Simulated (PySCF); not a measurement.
**InP (triplet): density, localisation and related maps**

```xyz
2

In    0.0000    0.0000   -0.5642
P     0.0000    0.0000    2.0928
```

Core potentials replace the inner electrons of In.

The calculation used PBE0/cc-pVTZ(-PP), non-relativistic Hamiltonian with scalar-relativistic core potentials where named, at a bond length of 2.657 Å in PySCF.

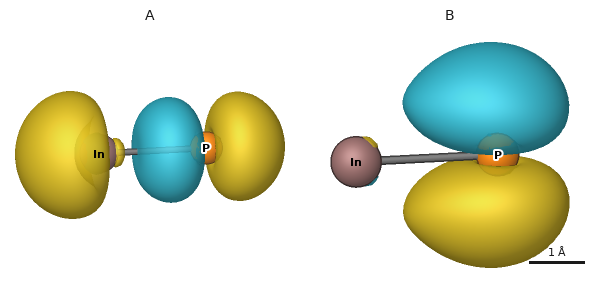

Figure 1. Two frontier α-spin orbitals, each drawn at the value that holds 80 % of its norm (yellow and cyan are the two phases), in no order; of a degenerate pair one member is drawn.

Label each orbital by symmetry, say whether it is occupied, and order them by energy.

Orbital B: π, occupied in this spin, −6.80 eV; mainly on P (95 %).
Orbital A: σ, occupied in this spin, −5.67 eV; shared between the atoms (In 45 %, P 55 %).

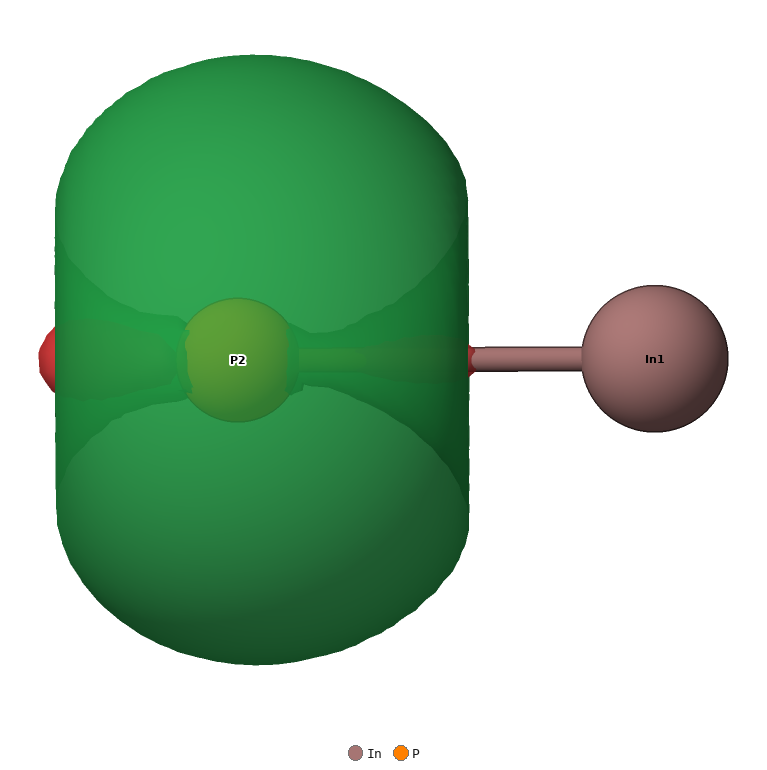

Figure 2. Isosurfaces of the spin density at +0.015 (green) and −0.015 e/Å³ (red), seen from one side.

Which atoms carry the spin?

The unpaired spin (2 electrons) lies mostly on P2 (about 1.8) and In1 (about 0.2), in electrons by Hirshfeld's partition.

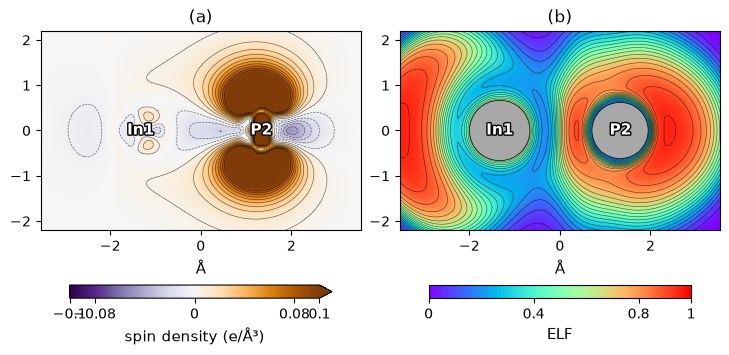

Figure 3. (a) spin density; (b) ELF on a plane that holds the molecular axis. Grey discs cover the atomic cores in the ELF map.

Describe what can be read from this map.

The section cuts through In and P sites.
In–P (2.66 Å): the ELF peaks at about 0.90 in the valence shell of P, 1.0 Å from its nucleus, and drops to about 0.20 between the two atoms.
The ELF also peaks beside P2, away from the bonds: non-bonding electrons, paired or unpaired.

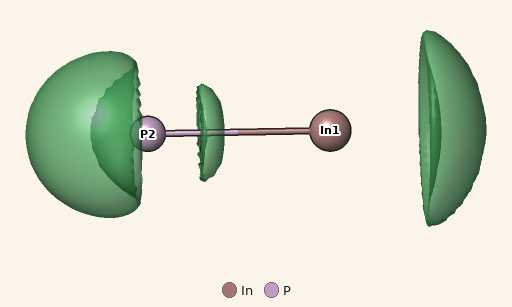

Figure 4. Isosurface of the electron localisation function at 0.85 (green), seen from one side. Only the valence region is drawn (cores and ρ < 0.01 e/Å³ removed).

What do the ELF domains correspond to?

At this value the surface marks out one lobe of the valence shell of P pointing towards In (polar bonds), one lobe on In, pointing away from the bonds (non-bonding electrons) and one lobe on P, pointing away from the bonds (non-bonding electrons).
